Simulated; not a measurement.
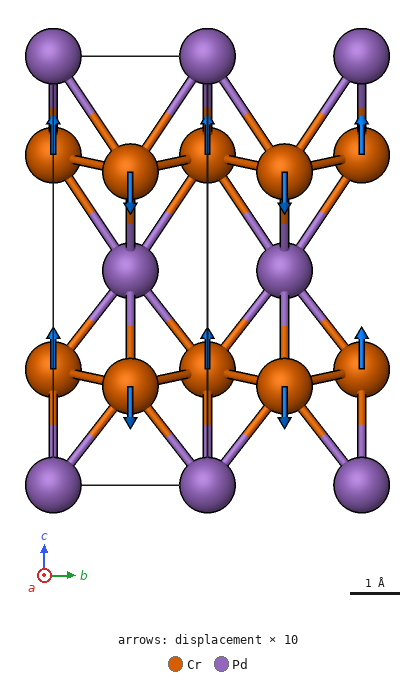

A relaxation of a crystal of Cr$_{2}$Pd (built on the tetragonal zirconia_137 type) (coarse preliminary run). The starting structure is drawn; blue arrows show the displacements (the part carried along by the change of the cell is left out), 10 times their true length.

A ball-and-stick model of the cell of the calculation, repeated 1 × 2 × 1 with one cell outlined, seen along the a axis.

Case: tetragonal zirconia type (P4_2/nmc, No. 137).

Computed with DFT PBE, scalar-relativistic, plane waves, PAW. Settings: plane-wave cutoff 420 eV; k-point mesh 6 × 6 × 2; occupations gaussian; smearing width 0.1 eV; no spin polarisation; cell and atoms relaxed; force threshold 0.04 eV/Å; at most 70 steps.

Atoms of which element are displaced furthest, and by how much?

Chromium: up to 0.090 Å, against 0.000 Å for palladium.

What did the optimiser do to the structure, and how much energy did it gain?

The largest moves relative to the cell, 0.090 Å, are those of Cr atoms. Pd stays in place. Cell: a = b 3.151 → 3.098 Å (−1.7 %), c 8.767 → 9.115 Å (+4.0 %). Volume +0.5 %. Near-neighbour distances that change, for instance: Cr–Pd 2.838 → 2.978 Å, Cr–Pd 2.564 → 2.541 Å. The space group stays P4_2/nmc (No. 137). Over 5 accepted moves (6 points after the start) the energy falls by 11.4 meV per atom. Largest force component: 0.059 eV/Å at the start, 0.0073 eV/Å at the end. Pressure: 0.47 GPa at the start and −0.01 GPa at the end. The SCF was repeated once at an unchanged geometry on a basis and grid sized afresh for the cell, which shifted the energy by 0.1 meV per atom at most.

Timing: the PBE cell relaxation behind this (6 atoms in its input) needed 38 s of wall time on one thread of Arm Neoverse V2, with a peak memory of 0.4 GiB. Command: `dft run input.yaml --threads 1 --pin off --max-ram 2560MiB --backend cpu --events-out ev --progress --plain --runs-dir out`. The host was shared, so the time is rough. The program was a development build.
